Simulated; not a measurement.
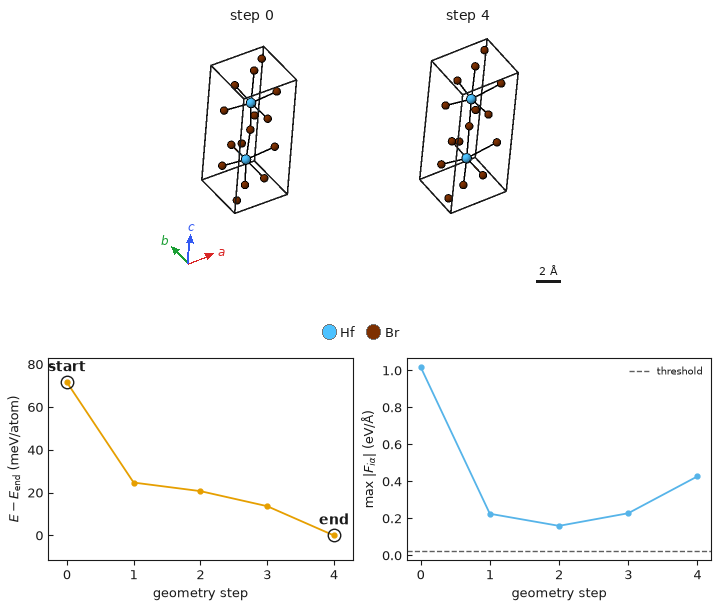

First and last geometry of a relaxation of a crystal of HfBr5 (a generated structure, set up in P1) (coarse preliminary run), with the history of the run. Style: ball-and-stick. Shown: the cell of the calculation, from a free direction.

Computed with DFT PBE, scalar-relativistic, plane waves, PAW. Settings: plane-wave cutoff 420 eV; k-point mesh 4 × 4 × 2; occupations gaussian; smearing width 0.2 eV; no spin polarisation; cell and atoms relaxed; force threshold 0.025 eV/Å; at most 60 steps.

Read the history and describe the run.

Answer. The run was cut off at its time limit before the relaxation converged, so the last structure is only a point on the way. The largest move relative to the cell is that of a Br atom, 0.47 Å roughly along [−3 2 1]. Largest moves by element: Br 0.47 Å, Hf 0.19 Å. The volume changes by +7.5 %, with a 5.481 → 5.851 Å (+6.7 %), b 5.520 → 5.461 Å (−1.1 %), c 10.812 → 11.129 Å (+2.9 %), α 84.0° → 83.1°, β 84.9° → 82.2°, γ 84.2° → 81.6°. Among the contacts that change: Br–Br 2.965 → 3.493 Å, Br–Hf 2.878 → 3.278 Å, Br–Br 3.221 → 3.542 Å, Br–Br 3.091 → 3.405 Å. Bond angles that change, for instance: Br–Hf–Br 88.7° → 78.6°, Br–Hf–Br 168.6° → 177.9°, Hf–Br–Hf 168.6° → 177.9°. The space group stays P1 (No. 1). Over 4 geometry steps the energy falls by 71.6 meV per atom. The largest force component goes from 1 to 0.43 eV/Å. Pressure: 3.49 GPa at the start and 0.37 GPa at the end. Cost: 7.9 min on 1 thread of Intel(R) Xeon(R) Processor @ 2.50GHz (Skylake/Cascade Lake), on a shared host, peak memory 0.71 GiB.
